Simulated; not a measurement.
# Mo/GaN/TaN: conductance against the thickness of the layer, part 7 of 10

Aim: the conductance of Mo/GaN/TaN junctions as the barrier thickens. The lower electrode is Mo bcc(001), the upper one TaN rock salt(001); the barrier is GaN zinc blende(001) (Ga and Ga faces). In the first transport cell, after relaxation, the nearest pair of electrode and barrier is Mo–Ga at 2.81 Å, at a slant, at the lower face and Ta–Ga at 2.73 Å, at a slant, at the upper one. All share a net of side 3.217 Å, which strains the lower electrode by +2.1 %, the upper one by +2.9 % and the barrier by +0.0 %, against typed lattice constants near PBE's. The first steps treat the bulk electrodes alone.

PBE DFT, plane waves, PAW files (the session's first sound run).

So far, transmission at the Fermi level (a spin, zone mean): step 5 (the open system: T(E)) 0.00105; step 6 (40 atoms, atomic planes in the barrier 5, gap between the …) 0.0345; step 7 (42 atoms, atomic planes in the barrier 7, gap between the …) 0.00556. Also channels of the lower lead: step 5 1.7.

### Step 9. Conductance, atomic planes in the barrier 11, gap between the electrodes 15.75 Å

Level of this step: PBE DFT, plane waves, PAW files; ballistic transmission by layer matching between semi-infinite leads.

System of this step: Mo/GaN/TaN. The cell holds 46 atoms: 11 Mo, 6 Ga, 17 N and 12 Ta. Cell: a = 3.217 Å, b = 3.217 Å, c = 69.250 Å, α = 90.0°, β = 90.0°, γ = 90.0°. Regions: left electrode, 11 atoms (11 Mo); barrier, 11 atoms (6 Ga and 5 N); right electrode, 24 atoms (12 N and 12 Ta). Vacuum lies along c.

Barrier layers are added or taken out in the middle, and the relaxed faces stay.

Input file input.yaml:

```yaml
crystal:
  lattice:
    - [3.217, 0.0, 0.0]
    - [0.0, 3.217, 0.0]
    - [0.0, 0.0, 69.2498117668]
  atoms:
    - { symbol: Mo, position: [0.03145481, 0.67857205, 0.1010833073] }
    - { symbol: Mo, position: [0.53145481, 0.17857205, 0.1236335756] }
    - { symbol: Mo, position: [0.03145481, 0.67857205, 0.146183844] }
    - { symbol: Mo, position: [0.53145481, 0.17857205, 0.1687341123] }
    - { symbol: Mo, position: [0.03145481, 0.67857205, 0.1912843807] }
    - { symbol: Mo, position: [0.53145481, 0.17857205, 0.213834649] }
    - { symbol: Mo, position: [0.03145481, 0.67857205, 0.2363849174] }
    - { symbol: Mo, position: [0.53145481, 0.17857205, 0.2589351857] }
    - { symbol: Mo, position: [0.03145481, 0.67857205, 0.2814854541] }
    - { symbol: Mo, position: [0.53145481, 0.17857205, 0.3040357224] }
    - { symbol: Mo, position: [0.03154349, 0.67832589, 0.3238934382] }
    - { symbol: Ga, position: [0.53188234, 0.17795848, 0.3478285228] }
    - { symbol: "N", position: [0.03199695, 0.17731485, 0.3654584444] }
    - { symbol: Ga, position: [0.03226836, 0.67726766, 0.3818174516] }
    - { symbol: "N", position: [0.53236156, 0.67692438, 0.3983213697] }
    - { symbol: Ga, position: [0.53227641, 0.17684642, 0.4146931046] }
    - { symbol: "N", position: [0.03236156, 0.17692438, 0.4311581149] }
    - { symbol: Ga, position: [0.03227641, 0.67684642, 0.4475298497] }
    - { symbol: "N", position: [0.53261228, 0.67650631, 0.46399486] }
    - { symbol: Ga, position: [0.52906163, 0.17636645, 0.4803593856] }
    - { symbol: "N", position: [0.0341895, 0.17582422, 0.4969181582] }
    - { symbol: Ga, position: [0.96025855, 0.67505346, 0.5136878652] }
    - { symbol: "N", position: [0.23891474, 0.18617268, 0.550951798] }
    - { symbol: Ta, position: [0.73660487, 0.68515706, 0.5517069485] }
    - { symbol: "N", position: [0.67818251, 0.73889152, 0.5831054548] }
    - { symbol: Ta, position: [0.17818251, 0.23889152, 0.5831054548] }
    - { symbol: "N", position: [0.17818251, 0.23889152, 0.6146865786] }
    - { symbol: Ta, position: [0.67818251, 0.73889152, 0.6146865786] }
    - { symbol: "N", position: [0.67818251, 0.73889152, 0.6462677024] }
    - { symbol: Ta, position: [0.17818251, 0.23889152, 0.6462677024] }
    - { symbol: "N", position: [0.17818251, 0.23889152, 0.6778488262] }
    - { symbol: Ta, position: [0.67818251, 0.73889152, 0.6778488262] }
    - { symbol: "N", position: [0.67818251, 0.73889152, 0.70942995] }
    - { symbol: Ta, position: [0.17818251, 0.23889152, 0.70942995] }
    - { symbol: "N", position: [0.17818251, 0.23889152, 0.7410110738] }
    - { symbol: Ta, position: [0.67818251, 0.73889152, 0.7410110738] }
    - { symbol: "N", position: [0.67818251, 0.73889152, 0.7725921976] }
    - { symbol: Ta, position: [0.17818251, 0.23889152, 0.7725921976] }
    - { symbol: "N", position: [0.17818251, 0.23889152, 0.8041733214] }
    - { symbol: Ta, position: [0.67818251, 0.73889152, 0.8041733214] }
    - { symbol: "N", position: [0.67818251, 0.73889152, 0.8357544452] }
    - { symbol: Ta, position: [0.17818251, 0.23889152, 0.8357544452] }
    - { symbol: "N", position: [0.17818251, 0.23889152, 0.867335569] }
    - { symbol: Ta, position: [0.67818251, 0.73889152, 0.867335569] }
    - { symbol: "N", position: [0.67818251, 0.73889152, 0.8989166927] }
    - { symbol: Ta, position: [0.17818251, 0.23889152, 0.8989166927] }
kpoints:
  mp_grid: { grid: [8, 8, 1] }
scf:
  occupations: { method: fermi_dirac, width: 0.1 }
  max_iter: 150
hamiltonian:
  xc: pbe
output:
  transmission:
    kmesh: [26, 26]
    e_range: [-0.26, 0.27]
    de: 0.0375
    leads: [[4, 5], [34, 36]]
```

Command:

```bash
dft run input.yaml --threads 8 --pin off --max-ram 24576MiB --backend cpu --events-out ev --progress --plain --runs-dir out
```

Numbers of over 12 decimals in the logs are rounded to 6 here.

Output:

```text
[...]
Crystal: 46 atoms, lattice volume = 716.672 Å³
Basis set: ecut = 420 eV, 14023 PW (Γ)
Bands: 284, of which v1, the nominal top of the filled ones, is band 237 counted from 1 (236 counted from 0)
Symmetry: 1 space group operations
[...]
k-points: 34 of 64 (time reversal used)
[...]
channels       : 1.665680e0 a spin
[...]
slowest decay  : 0.0305 /Å at (0.3846, 0.3846)
[...]
filled         : 5.0 meV under the level at which it is neutral
    channels       : 2.079882e0 a spin
[...]
slowest decay  : 0.0245 /Å at (0.3077, 0.1154)
  junction   : crystal 0 to crystal 1, 14.73 to 49.52 Å
    transmission   : 3.243893e-4 a spin
[...]
resistance     : 4.6838e0 Ω µm² beyond half of each lead's own
[key lines of the parts left out:]
SCF converged after 11 iterations
Free energy (F): -202947.457438 eV
Fermi energy:    14.006976 eV
```

Wall time 15 min (8 threads of Arm Neoverse V1, shared host); peak memory 9.9 GiB.

One spin. The transmission, zone mean by energy, zero at the Fermi level:

| energy (eV) | transmission, zone mean |
| --- | --- |
| -0.260 | 3.0e-4 |
| -0.223 | 2.7e-4 |
| -0.185 | 2.7e-4 |
| -0.147 | 2.4e-4 |
| -0.110 | 2.4e-4 |
| -0.072 | 2.4e-4 |
| -0.035 | 2.4e-4 |
| 0.003 | 3.2e-4 |
| 0.040 | 3.1e-4 |
| 0.077 | 3.6e-4 |
| 0.115 | 3.8e-4 |
| 0.152 | 3.6e-4 |
| 0.190 | 2.8e-4 |
| 0.228 | 2.6e-4 |
| 0.265 | 2.5e-4 |

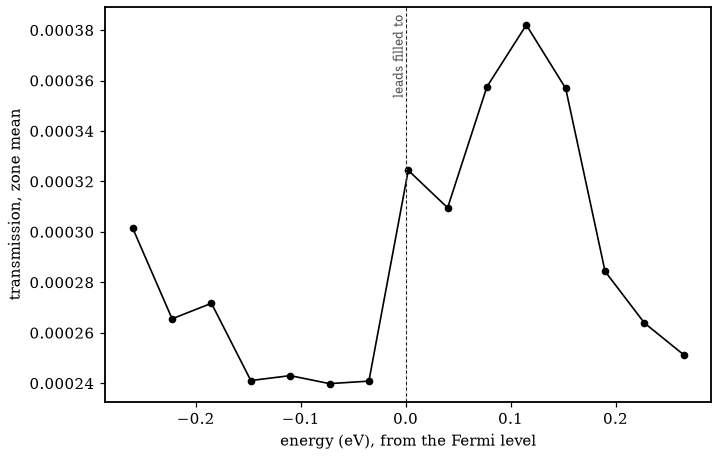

Transmission, zone mean against energy.

G = 2.1e11 S/m² (1/G = 4.68 Ω µm²), 0.25 times the step before of this kind. The largest error estimate is 52 %, from the leads' potential steps. In the worse lead the potential repeats within 53 meV, which the program flags as too much for a lead, so G carries that doubt.

### Step 10. Conductance on a fine mesh, atomic planes in the barrier 13, gap between the electrodes 18.02 Å

System of this step: Mo/GaN/TaN. The cell holds 48 atoms: 11 Mo, 7 Ga, 18 N and 12 Ta. Cell: a = 3.217 Å, b = 3.217 Å, c = 71.524 Å, α = 90.0°, β = 90.0°, γ = 90.0°. Regions: left electrode, 11 atoms (11 Mo); barrier, 13 atoms (7 Ga and 6 N); right electrode, 24 atoms (12 N and 12 Ta). Vacuum lies along c.

Barrier layers are added or taken out in the middle, and the relaxed faces stay.

Input file input.yaml:

```yaml
crystal:
  lattice:
    - [3.217, 0.0, 0.0]
    - [0.0, 3.217, 0.0]
    - [0.0, 0.0, 71.5237501884]
  atoms:
    - { symbol: Mo, position: [0.03145481, 0.67857205, 0.0978695885] }
    - { symbol: Mo, position: [0.53145481, 0.17857205, 0.1197029213] }
    - { symbol: Mo, position: [0.03145481, 0.67857205, 0.141536254] }
    - { symbol: Mo, position: [0.53145481, 0.17857205, 0.1633695868] }
    - { symbol: Mo, position: [0.03145481, 0.67857205, 0.1852029196] }
    - { symbol: Mo, position: [0.53145481, 0.17857205, 0.2070362523] }
    - { symbol: Mo, position: [0.03145481, 0.67857205, 0.2288695851] }
    - { symbol: Mo, position: [0.53145481, 0.17857205, 0.2507029179] }
    - { symbol: Mo, position: [0.03145481, 0.67857205, 0.2725362506] }
    - { symbol: Mo, position: [0.53145481, 0.17857205, 0.2943695834] }
    - { symbol: Mo, position: [0.03154349, 0.67832589, 0.3135959673] }
    - { symbol: Ga, position: [0.53188234, 0.17795848, 0.3367700892] }
    - { symbol: "N", position: [0.03199695, 0.17731485, 0.3538395067] }
    - { symbol: Ga, position: [0.03226836, 0.67726766, 0.3696784157] }
    - { symbol: "N", position: [0.53236156, 0.67692438, 0.3856576284] }
    - { symbol: Ga, position: [0.53227641, 0.17684642, 0.4015088604] }
    - { symbol: "N", position: [0.03236156, 0.17692438, 0.4174504024] }
    - { symbol: Ga, position: [0.03227641, 0.67684642, 0.4333016344] }
    - { symbol: "N", position: [0.53236156, 0.67692438, 0.4492431763] }
    - { symbol: Ga, position: [0.53227641, 0.17684642, 0.4650944083] }
    - { symbol: "N", position: [0.03261228, 0.17650631, 0.4810359503] }
    - { symbol: Ga, position: [0.02906163, 0.67636645, 0.4968802022] }
    - { symbol: "N", position: [0.5341895, 0.67582422, 0.5129125255] }
    - { symbol: Ga, position: [0.46025855, 0.17505346, 0.529149077] }
    - { symbol: "N", position: [0.73891474, 0.68617268, 0.565228286] }
    - { symbol: Ta, position: [0.23660487, 0.18515706, 0.5659594281] }
    - { symbol: "N", position: [0.17818251, 0.23889152, 0.5963596889] }
    - { symbol: Ta, position: [0.67818251, 0.73889152, 0.5963596889] }
    - { symbol: "N", position: [0.67818251, 0.73889152, 0.6269367611] }
    - { symbol: Ta, position: [0.17818251, 0.23889152, 0.6269367611] }
    - { symbol: "N", position: [0.17818251, 0.23889152, 0.6575138334] }
    - { symbol: Ta, position: [0.67818251, 0.73889152, 0.6575138334] }
    - { symbol: "N", position: [0.67818251, 0.73889152, 0.6880909057] }
    - { symbol: Ta, position: [0.17818251, 0.23889152, 0.6880909057] }
    - { symbol: "N", position: [0.17818251, 0.23889152, 0.7186679779] }
    - { symbol: Ta, position: [0.67818251, 0.73889152, 0.7186679779] }
    - { symbol: "N", position: [0.67818251, 0.73889152, 0.7492450502] }
    - { symbol: Ta, position: [0.17818251, 0.23889152, 0.7492450502] }
    - { symbol: "N", position: [0.17818251, 0.23889152, 0.7798221224] }
    - { symbol: Ta, position: [0.67818251, 0.73889152, 0.7798221224] }
    - { symbol: "N", position: [0.67818251, 0.73889152, 0.8103991947] }
    - { symbol: Ta, position: [0.17818251, 0.23889152, 0.8103991947] }
    - { symbol: "N", position: [0.17818251, 0.23889152, 0.840976267] }
    - { symbol: Ta, position: [0.67818251, 0.73889152, 0.840976267] }
    - { symbol: "N", position: [0.67818251, 0.73889152, 0.8715533392] }
    - { symbol: Ta, position: [0.17818251, 0.23889152, 0.8715533392] }
    - { symbol: "N", position: [0.17818251, 0.23889152, 0.9021304115] }
    - { symbol: Ta, position: [0.67818251, 0.73889152, 0.9021304115] }
kpoints:
  mp_grid: { grid: [8, 8, 1] }
scf:
  occupations: { method: fermi_dirac, width: 0.1 }
  max_iter: 150
hamiltonian:
  xc: pbe
output:
  transmission:
    kmesh: [26, 26]
    e_range: [-0.26, 0.27]
    de: 0.0375
    leads: [[4, 5], [36, 38]]
```

Output:

```text
[...]
Crystal: 48 atoms, lattice volume = 740.206 Å³
Basis set: ecut = 420 eV, 14447 PW (Γ)
Bands: 295, of which v1, the nominal top of the filled ones, is band 246 counted from 1 (245 counted from 0)
Symmetry: 1 space group operations
[...]
k-points: 34 of 64 (time reversal used)
[...]
channels       : 1.665680e0 a spin
[...]
slowest decay  : 0.0306 /Å at (-0.3846, 0.3846)
[...]
filled         : 4.3 meV under the level at which it is neutral
    channels       : 2.079882e0 a spin
[...]
slowest decay  : 0.0247 /Å at (0.3077, 0.1154)
  junction   : crystal 0 to crystal 1, 14.73 to 51.80 Å
    transmission   : 8.413876e-5 a spin
[...]
resistance     : 1.5616e1 Ω µm² beyond half of each lead's own
[key lines of the parts left out:]
SCF converged after 11 iterations
Free energy (F): -207115.365036 eV
Fermi energy:    13.896287 eV
```

Wall time 16 min (8 threads); peak memory 10 GiB.

G = 6.4e10 S/m² (1/G = 15.6 Ω µm²), 0.30 times the step before of this kind. The largest error estimate is 57 %, from the leads' potential steps. In the worse lead the potential repeats within 53 meV, which the program flags as too much for a lead, so G carries that doubt.

(Continued in part 8 of 10.)

[Logs are printed without paths, hosts, clocks, repeated set-up lines and the standing remarks that a program may print on its own settings, such as how far it seeks lower states.]

[Hosts, paths, dates, database ids (printed as entryN), source tags and the programs' standing remarks are cut or masked in the printed files.]
